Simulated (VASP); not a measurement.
# Y(0001), layer by layer

A slab of 7 layers with Y(0001) faces, not relaxed. Calculated in VASP with the PBEsol functional (a plane-wave cutoff of 350 eV and 9 × 9 × 1 k-points). The curves give the density of states an atom of a layer. Energies come in steps of 0.2 eV.

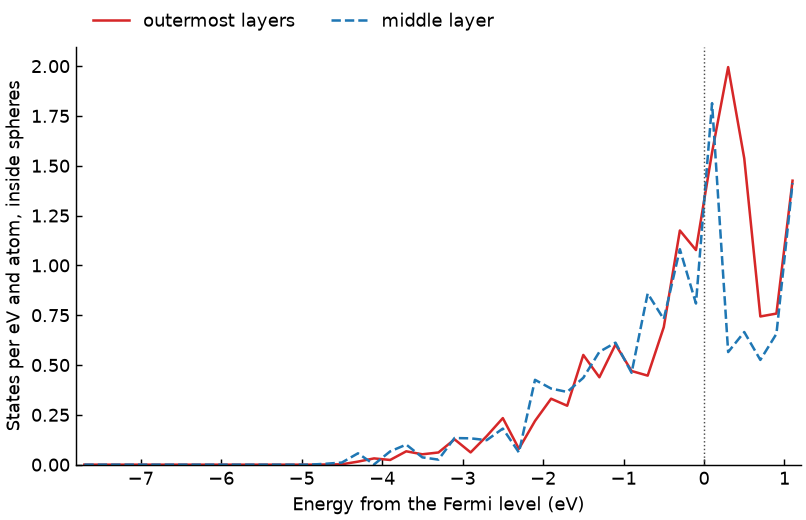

On average between 0 and 1 eV the outermost layers have 1.3 states per eV and atom, the middle layer 0.85.

Measured cost: 2.4 min on 4 MPI ranks of AMD EPYC 7R43 (Zen 3), shared host (VASP, SCF, PBEsol, Y, 7 atoms, k-mesh 9×9×1, cutoff 350 eV).
